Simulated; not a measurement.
# What other settings do to the phonons of AlAs (model cell, started as CsCl type)

Aim: a phonon run on AlAs (model cell, started as CsCl type) at the usual settings, then tests of other inputs against it.

Method: DFT PBE, scalar-relativistic, plane waves, PAW; PAW set soft_1.

The structure was built from a prototype and need not be the compound's stable phase.

## (1) Set-up

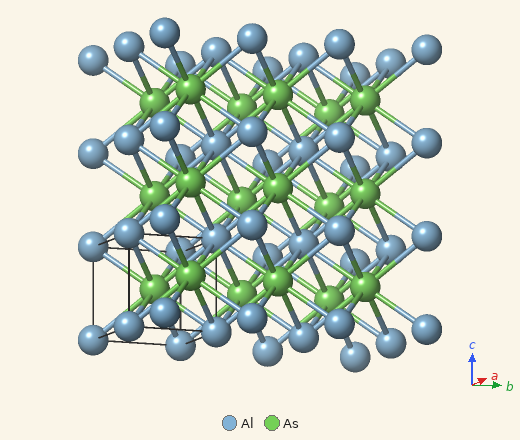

The starting structure, seen from a free direction (aluminium light blue, arsenic green). 2×3×3 cells are drawn. Some periodic images of atoms are drawn too.

## (2) Linear response at the zone centre

The cell comes from relaxations at this level that are not shown. The zone centre comes first: it holds the modes that light can see, as far as symmetry allows. No field response is asked, since the mesh shows no gap.

input.yaml

```yaml
crystal:
  lattice:
    - [3.2886624373, 0.0, 0.0]
    - [0.0, 3.2886624373, 0.0]
    - [0.0, 0.0, 3.2886624373]
  atoms:
    - { symbol: Al, position: [0.0, 0.0, 0.0] }
    - { symbol: As, position: [0.5, 0.5, 0.5] }
kpoints:
  mp_grid: { grid: [12, 12, 12] }
hamiltonian:
  xc: pbe
  pseudopotentials: { kind: paw, paw: { folder: soft_1 } }
scf:
  occupations: { method: methfessel_paxton, width: 0.2 }
output:
  eigenvalues: true
phonons:
  method: dfpt
```

The run is started by

```bash
$ dft run input.yaml --threads 4 --pin off --max-ram 10240MiB --backend cpu --events-out ev --progress --plain --runs-dir out
```

Numbers of over 12 decimals in the logs are rounded to 6 here.

What it wrote:

```text
Engine: dft, x86_64-unknown-linux-gnu
Pseudopotentials: kind: paw
Pseudopotential: Al, paw, valence charge 3, recommended cutoff 420 eV (normal), soft_1/Al.paw
Pseudopotential: As, paw, valence charge 15, recommended cutoff 420 eV (normal), soft_1/As.paw
Functional definition: PBE
  parameter kappa = 0.804
  parameter beta = 0.066725
  exchange = pbe_x(kappa = kappa, mu = beta*pi^2/3)
  correlation = pbe_c(beta = beta)
Crystal: 2 atoms, lattice volume = 35.568 Å³
Basis set: ecut = 420 eV, 739 PW (Γ), exchange–correlation on 48×48×48 points (8 copies of the dense FFT grid, shifted against one another)
Bands: 13, of which v1, the nominal top of the filled ones, is band 9 counted from 1 (8 counted from 0)
Symmetry: 48 space group operations
k-points: 196 of 1728 (irreducible under 8 space group operations, time reversal used)
Non-local potential: Al, projectors of the file, l = 0: 2, l = 1: 2, l = 2: 1
Non-local potential: As, projectors of the file, l = 0: 2, l = 1: 2, l = 2: 3, l = 3: 1
PAW form: soft (Blöchl's): semilocal exchange-correlation on the pseudo side does not see the compensation charge
PAW one-centre angular grid: Al, 110 points (default); XC on 64 Gauss nodes
PAW one-centre angular grid: As, 590 points (default); XC on 64 Gauss nodes
Initial density: superposition of atomic densities (chi_scale 0.1, normalization cell, long waves kept (reshape's long-wave potential 0.00 eV rms))
Initial wavefunctions: pseudopotential atomic-orbital guess
Functional: x = pbe(κ = 0.804, μ = 0.219515), c = pbe(β = 0.066725)
SCF iter   1: F=—  HF=-5393.396602 eV  |F-HF|=—  |Δ(HF+E_count)|=         —  Δρ=1.84e-2  dr2=1.13e-1  ethr=3.10e-3  ⟨swp⟩=5.1  Hψ=29631  notcnv=0  defer=4
automatic band count: the SCF goes on with 17 bands, as 13 were too few: the levels above may hold too much charge
preconditioner: auto → none  [metal: Δε(μ)=0.062 eV  Ē_g=13.396 eV  σ=0.200 eV  W_gap=0.25  n_scr=6 (ndim 8)  ℏωp=17.6 eV  f_vac=0.000  D(μ)=1.23/eV (n_scr^D=6)  sad-step TF]
SCF iter   2: F=—  HF=-5393.386700 eV  |F-HF|=—  |Δ(HF+E_count)|=   9.90e-3  S|Δr|=    0.00e0  Δρ=1.22e-2  dr2=5.39e-2  ethr=6.27e-4  ⟨swp⟩=1.8  Hψ=5193  notcnv=0  defer=349
SCF iter   3: F=—  HF=-5393.367077 eV  |F-HF|=—  |Δ(HF+E_count)|=   1.96e-2  S|Δr|=    0.00e0  Δρ=1.52e-3  dr2=1.32e-3  ethr=2.99e-4  ⟨swp⟩=2.7  Hψ=4353  notcnv=0  defer=349
SCF iter   4: F=—  HF=-5393.366767 eV  |F-HF|=—  |Δ(HF+E_count)|=   3.10e-4  S|Δr|=    0.00e0  Δρ=5.28e-4  dr2=8.27e-5  ethr=7.36e-6  ⟨swp⟩=2.3  Hψ=3833  notcnv=0  defer=349
SCF iter   5: F=—  HF=-5393.366775 eV  |F-HF|=—  |Δ(HF+E_count)|=   7.96e-6  S|Δr|=    0.00e0  Δρ=1.04e-4  dr2=2.02e-6  ethr=4.60e-7  ⟨swp⟩=2.0  Hψ=4594  notcnv=0  defer=349
SCF iter   6: F=—  HF=-5393.366774 eV  |F-HF|=—  |Δ(HF+E_count)|=   9.75e-7  S|Δr|=    0.00e0  Δρ=3.44e-5  dr2=4.90e-7  ethr=1.12e-8  ⟨swp⟩=2.0  Hψ=4630  notcnv=0  defer=352
SCF iter   7: F=—  HF=-5393.366774 eV  |F-HF|=—  |Δ(HF+E_count)|=   1.36e-7  S|Δr|=    0.00e0  Δρ=3.96e-6  dr2=4.35e-9  ethr=2.72e-9  ⟨swp⟩=2.0  Hψ=4511  notcnv=0  defer=352
SCF iter   8: F=-5393.366774 eV  HF=-5393.366774 eV  |F-HF|=1.82e-12  |Δ(HF+E_count)|=  5.68e-10  S|Δr|=    0.00e0  Δρ=1.56e-7  dr2=5.33e-12  ethr=1.00e-12  ⟨swp⟩=8.6  Hψ=18751  notcnv=0
SCF 1 converged in 8 iterations: F = -5393.366774 eV  dr2 = 5.33e-12
  greatest PAW one-centre occupation: 0.999 electrons in one spin orbital (limit 2), on the As atom at site 1 (counted from 0), in its partial waves of l = 2
DFPT response loops at Γ: preconditioner auto → Kerker (q_TF=auto, 2.436 Å⁻¹) (partly filled bands, converged f_vac=0.000); β = 1.00, the filter's whole step (`scf.mixing.beta` (0.50) is not read by the response loops under this deck's `scf.mixing.preconditioner`; to damp them name `kerker` or `kerker_dos`, under which they read `scf.mixing.beta`, and type it under 1.00, their step now; both keys bind the ground state too); Broyden in place of MSR1
SCF converged after 8 iterations
Stability not checked: this state was not tested for a lower state beside it, because cold or Methfessel-Paxton smearing, or corrected tetrahedra, fill the levels in a way that the test cannot read (fill_not_monotonic; see scf.lower_state_search)
Free energy (F): -5393.366774 eV
Harris-Foulkes:  -5393.366774 eV  (|F-HF|=1.82e-12)
Internal energy: -5393.365349 eV  (E = F + TS)
E sigma→0 (E₀):  -5393.366418 eV
Entropy (-TS):   -0.001425 eV (-0.712 meV/atom)
Fermi energy:    10.069525 eV
--- Per-component energies (eV) ---
  E_band       = -220.822237
  E_kinetic    = 118.864231
  E_local      = -2115.953534  (includes V_loc(G=0)·N_el)
  E_nonlocal   = -383.100891
  E_hartree    = 1189.008197
  E_xc         = -107.921322
  E_vxc        = -102.751989  (∫ρ·V_xc dr)
  E_paw        = -2482.724523  (= ΣΔE_a)
  E_vpaw       = -115.896550  (= ΣTr[D̂ρ^β])
  E_aug_tail   = -0.000014  (compensation charges beyond the density's cutoff)
  E_ewald      = -1611.537493
  E_smearing   = -0.001425  (= −TS)
  E_closure    = -0.000000  (closes the sum)
  Σ components = -5393.366774   (vs F -5393.366774, Δ=0.00e0)
--- Band table (eV; the first three rows and the last of 196) ---
  k-point 0: bands = [... 5 lower, -3.7836, 9.2892, 9.2892, 9.2892, 9.4619, 13.4018, 13.4018, 20.5074, ... 4 higher]
  k-point 1: bands = [... 5 lower, -3.7009, 7.8698, 9.3663, 9.3663, 10.3325, 13.4948, 14.1909, 19.9259, ... 4 higher]
  k-point 2: bands = [... 5 lower, -3.4570, 6.2069, 9.5925, 9.5925, 10.8792, 13.7738, 15.9629, 18.7072, ... 4 higher]
  k-point 195: bands = [... 5 lower, 1.2469, 6.6055, 6.6055, 6.6055, 9.3300, 9.3300, 9.3300, 9.9330, ... 4 higher]
--- Phonons (Γ-DFPT): 2 representative perturbations + reference, on 196 of 1728 k-points (Σ response iterations 6) ---
  k mesh reduced under 8 symmetry operations, with k and −k counted as one. Each operation leaves every solved perturbation unchanged. A smaller set is not used because it would not reduce the number of displacements times k-points to solve
  ASR residual: 5.849e-5 → 0.000e0 eV/Å²; symmetrization residual: 2.363e-6 eV/Å²
  ASR residual per site (eV/Å²): 1.00e-5 5.85e-5
  Γ frequencies (cm⁻¹): 0.00 0.00 0.00 121.07 121.07 121.07
  non-analytic LO–TO correction: not included (Born effective charges unavailable; polar crystals: no LO–TO splitting at Γ)
```

Run time: 5.4 s. Hardware: 4 threads of Intel Xeon Platinum 8488C (Sapphire Rapids), shared host; peak memory 0.63 GiB.

The column dr2 measures how far the density is from self-consistency, as an energy; F and HF (Harris–Foulkes) agree once it is small.

This step gave:

- volume per atom: 17.78 Å³
- gap on the k-mesh: 0 eV
- sum-rule residual before enforcement: 5.85e-5 eV/Å²
- point group: m-3m
- highest optical mode at the zone centre (no LO-TO term): 121.1 cm⁻¹
- lowest optical zone-centre mode: 121.1 cm⁻¹

Patterns of degenerate modes are one choice out of their space. Modes at Γ, with each element's share of the kinetic energy:

```tsv
mode	frequency (cm⁻¹)	symmetry	Al %	As %
1	0.0	acoustic	26	74
2	0.0	acoustic	26	74
3	0.0	acoustic	26	74
4	121.1	T1u	74	26
5	121.1	T1u	74	26
6	121.1	T1u	74	26
```

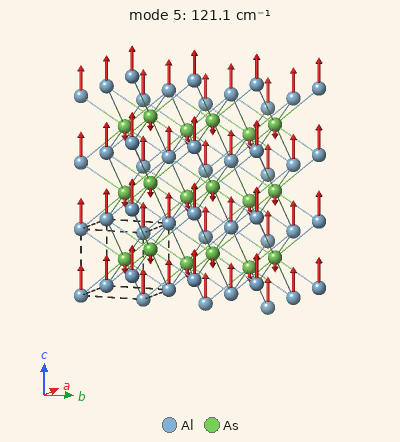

Displacement patterns of mode 5 at Γ; arrows are exaggerated. 2×3×3 cells are drawn. Some periodic images of atoms are drawn too.

Before it was imposed, the acoustic sum rule was missed by 5.8e-5 eV/Å². Small misses are needed for a sound result but don't prove that mesh and cutoff are converged. The lowest optical mode is real, 121 cm⁻¹.

## (3) The dispersion

Stability and thermal properties need the whole zone. Linear response on a 4×4×4 q mesh gives force constants as far as a supercell of that size would.

Changes to input.yaml since step 2:

```diff
@@ -19 +19,8 @@
   method: dfpt
+  qmesh: [4, 4, 4]
+  temperatures: { t_max: 1000, t_step: 50 }
+  qpath:
+    path:
+      - [[0.0, 0.0, 0.0], [0.0, 0.5, 0.0], [0.5, 0.5, 0.0], [0.0, 0.0, 0.0], [0.5, 0.5, 0.5], [0.0, 0.5, 0.0]]
+      - [[0.5, 0.5, 0.5], [0.5, 0.5, 0.0]]
+    npoints: 10
```

What it wrote:

```text
[...]
Crystal: 2 atoms, lattice volume = 35.568 Å³
Basis set: ecut = 420 eV, 739 PW (Γ), exchange–correlation on 48×48×48 points (8 copies of the dense FFT grid, shifted against one another)
Bands: 13, of which v1, the nominal top of the filled ones, is band 9 counted from 1 (8 counted from 0)
Symmetry: 48 space group operations
k-points: 84 of 1728
[...]
SCF iter   1: F=—  HF=-5393.396591 eV  |F-HF|=—  |Δ(HF+E_count)|=         —  Δρ=1.84e-2  dr2=1.13e-1  ethr=3.10e-3  ⟨swp⟩=5.1  Hψ=12709  notcnv=0  defer=1
[...]
SCF iter   8: F=-5393.366774 eV  HF=-5393.366774 eV  |F-HF|=9.09e-13  |Δ(HF+E_count)|=  5.23e-10  S|Δr|=    0.00e0  Δρ=1.75e-7  dr2=6.16e-12  ethr=1.00e-12  ⟨swp⟩=8.5  Hψ=8086  notcnv=0
SCF 1 converged in 8 iterations: F = -5393.366774 eV  dr2 = 6.16e-12
[...]
iter 1 solved again at ethr=4.64e-8 eV; its pass at ethr=3.10e-3 eV (dr2=8.36e-6 eV) is discarded
SCF iter   1: F=—  HF=-5393.366774 eV  |F-HF|=—  |Δ(HF+E_count)|=         —  Δρ=2.95e-7  dr2=1.54e-11  ethr=4.64e-8  ⟨swp⟩=3.0  Hψ=8750  notcnv=0
eigensolver tolerance schedule: the retry pair's looser diagonalisation over-reported the residual by 541816.47 of it (diagonalisation noise at an unbounded share of the residual, at the tolerance the schedule requests for it); recorded, not acted on — ethr = c·dr2/N_el stays at c = 1.0e-1
[...]
SCF iter   2: F=—  HF=-5393.366774 eV  |F-HF|=—  |Δ(HF+E_count)|=   8.62e-8  S|Δr|=    0.00e0  Δρ=2.16e-7  dr2=2.78e-11  ethr=1.00e-12  ⟨swp⟩=2.9  Hψ=2201  notcnv=0
SCF iter   3: F=-5393.366774 eV  HF=-5393.366774 eV  |F-HF|=1.82e-12  |Δ(HF+E_count)|=  7.28e-12  S|Δr|=    0.00e0  Δρ=1.13e-7  dr2=5.86e-12  ethr=1.00e-12  ⟨swp⟩=2.0  Hψ=3117  notcnv=0
SCF 2 converged in 3 iterations: F = -5393.366774 eV  dr2 = 5.86e-12
phonons: the bands overlap, so this run is a metal and interpolates without the dipole-dipole term. If the crystal is really an insulator or semiconductor, its LO-TO splitting is missing
NSCF: frozen V_eff on 84 k-points
[...]
DFPT response loops at q = (0, 0, 0) (fractional): preconditioner auto → Kerker (q_TF=auto, 2.436 Å⁻¹) (partly filled bands, converged f_vac=0.000); β = 1.00, the filter's whole step (`scf.mixing.beta` (0.50) is not read by the response loops under this deck's `scf.mixing.preconditioner`; to damp them name `kerker` or `kerker_dos`, under which they read `scf.mixing.beta`, and type it under 1.00, their step now; both keys bind the ground state too); Broyden in place of MSR1
[...]
SCF converged after 8 iterations
[...]
Free energy (F): -5393.366774 eV
[...]
Internal energy: -5393.365349 eV  (E = F + TS)
E sigma→0 (E₀):  -5393.366418 eV
Entropy (-TS):   -0.001425 eV (-0.712 meV/atom)
Fermi energy:    10.069525 eV
[...]
--- Band table (eV; the first three rows and the last of 84) ---
  k-point 0: bands = [... 5 lower, -3.7836, 9.2892, 9.2892, 9.2892, 9.4619, 13.4018, 13.4018, 20.5074, ... 4 higher]
  k-point 1: bands = [... 5 lower, -3.7009, 7.8698, 9.3663, 9.3663, 10.3325, 13.4948, 14.1909, 19.9259, ... 4 higher]
  k-point 2: bands = [... 5 lower, -3.4570, 6.2069, 9.5925, 9.5925, 10.8792, 13.7738, 15.9629, 18.7072, ... 4 higher]
  k-point 83: bands = [... 5 lower, 1.2469, 6.6055, 6.6055, 6.6055, 9.3300, 9.3300, 9.3300, 9.9330, ... 4 higher]
--- Phonons (Γ-DFPT): 2 representative perturbations + reference (Σ response iterations 6) ---
  ASR residual: 7.461e-5 → 0.000e0 eV/Å²; symmetrization residual: 2.512e-6 eV/Å²
  ASR residual per site (eV/Å²): 1.34e-5 7.46e-5
  Γ frequencies (cm⁻¹): 0.00 0.00 0.00 121.07 121.07 121.07
--- Phonons (arbitrary-q DFPT): 10 irreducible q on the 4×4×4 mesh ---
  q = [0.0000, 0.0000, 0.0000] (star 1, of the zone-centre solve; hermiticity 4.70e-6, symmetrization 4.77e-11): -0.00 -0.00 -0.00 121.07 121.07 121.07
  q = [0.0000, 0.0000, 0.2500] (star 6, 4 solved perturbations in 1848 linear systems a pass and spin channel, the states on 588 of 1728 k-point pairs; hermiticity 3.03e-6, symmetrization 6.13e-12): -24.73 -24.73 79.07 110.33 110.33 132.02
[...]
q = [0.0000, 0.2500, -0.5000] (star 12, 6 solved perturbations on 588 of 1728 k-point pairs; hermiticity 6.69e-7, symmetrization 1.46e-13): -118.30 -52.89 77.04 86.30 142.74 163.82
[...]
sum rule: each row above includes the acoustic sum rule's correction from the zone centre's row sums; it moved no ω² by more than (0.52 cm⁻¹)²
  mesh force constants: q→R imaginary residual 3.25e-18; ASR residual 7.461e-5 → 0.000e0 eV/Å²; symmetrization residual 1.332e-15 eV/Å²
  interpolated dispersion: 62 rows × 6 modes
  density of states and harmonic sums: on the 20×20×20 q-mesh, interpolated from the force constants of a 4×4×4 supercell (no non-analytic term)
  largest difference from the sums on the solved wave vectors: F 2.54e-3 eV, S 6.10e-6 and C_V 3.55e-6 eV/K
  zero-point energy: 0.031417 eV/cell   skipped modes (ω ≤ 0): 354, of them read as no rigid motion or as one in doubt: 351 (1.302e0 modes/cell left out, lowest -159.40 cm⁻¹)   left out of the sums: 2.17e-1 of the cell's modes: C_V's classical limit lies that fraction below 3 k_B per atom; for a crystal, a wire or a layer, F and S can be off by more, and a phonons.interpolated_qmesh denser along its periods is the remedy for the sampling
```

Run time: 2 min. Hardware: 4 threads; peak memory 1.5 GiB.

This step gave:

```yaml
sum_rule_residual_before_enforcement: 7.46e-5 eV/Å²
lowest_frequency_on_the_path: -159.4 cm⁻¹
highest_frequency_on_the_path_or_at_a_solved_wavevector: 186.8 cm⁻¹
lowest_mode_on_the_q_mesh_acoustic_modes_at_gamma_apart: -159.4 cm⁻¹
```

Frequencies (cm⁻¹) solved at each irreducible wavevector; negative means imaginary. Frequencies by wavevector, by row:

```tsv
q in reciprocal lattice units	star	mode 1	mode 2	mode 3	mode 4	mode 5	mode 6
0 0 0	1	0	0	0	121.1	121.1	121.1
0 0 0.25	6	-24.7	-24.7	79.1	110.3	110.3	132
0 0 -0.5	3	-66.4	-66.4	102	118.1	118.1	159.4
0 0.25 0.25	12	-25.7	19.8	42	103.3	142.4	152.6
0 0.25 -0.5	12	-118.3	-52.9	77	86.3	142.7	163.8
0 -0.5 -0.5	3	-159.4	38.6	64.6	64.6	158.7	158.7
0.25 0.25 0.25	8	-119	31.9	31.9	129.6	129.6	145
0.25 0.25 -0.5	12	-75.5	42.4	66.7	133.1	148.8	172.4
0.25 -0.5 -0.5	6	-84.4	80.6	80.6	127.1	156.6	156.6
-0.5 -0.5 -0.5	1	121.8	121.8	121.8	186.8	186.8	186.8
```

Symmetry leaves 10 wavevectors to solve. The lowest mode among them, the acoustic zeros apart, lies at q = (0, -0.5, -0.5) and is imaginary, 159.4i cm⁻¹, so the energy falls along it.

## (4) Test: a supercell key

The change under test: a supercell key. Against the base run the input also has no q mesh and a cap on SCF iterations.

This step: DFT PBE, scalar-relativistic, plane waves, PAW.

input.yaml, the sections that differ from step 3:

```yaml
scf:
  occupations: { method: methfessel_paxton, width: 0.2 }
  max_iter: 60
phonons:
  method: dfpt
  supercell: [2, 2, 2]
# crystal, kpoints, hamiltonian, output: as in step 3
```

What it wrote:

```text
Error: invalid value for `phonons.supercell`: set with method: dfpt — a finite-displacement knob: the key is read under method: fd alone, which displaces atoms in that supercell; dfpt displaces nothing. How far the force constants reach is set under fd by supercell's repeats or qmesh's divisions, and under dfpt by the divisions of qmesh, the mesh of wave vectors that it solves, the costly one; without qmesh dfpt forms no density of states and no thermodynamic sums. Remove supercell
```

It took 0.03 s on 4 threads; peak memory 0.042 GiB.

The input was rejected at the start.

The program's message: “Error: invalid value for `phonons.supercell`: set with method: dfpt — a finite-displacement knob: the key is read under method: fd alone, which displaces atoms in that supercell; dfpt displaces nothin …”

The fault put into the input: a supercell asked of linear response.

(Part 1 of 2 ends here.)

[Logs are printed without paths, hosts, clocks, repeated set-up lines and the standing remarks that a program may print on its own settings, such as how far it seeks lower states.]

[Hosts, paths, dates, database ids (printed as entryN), source tags and the programs' standing remarks are cut or masked in the printed files.]
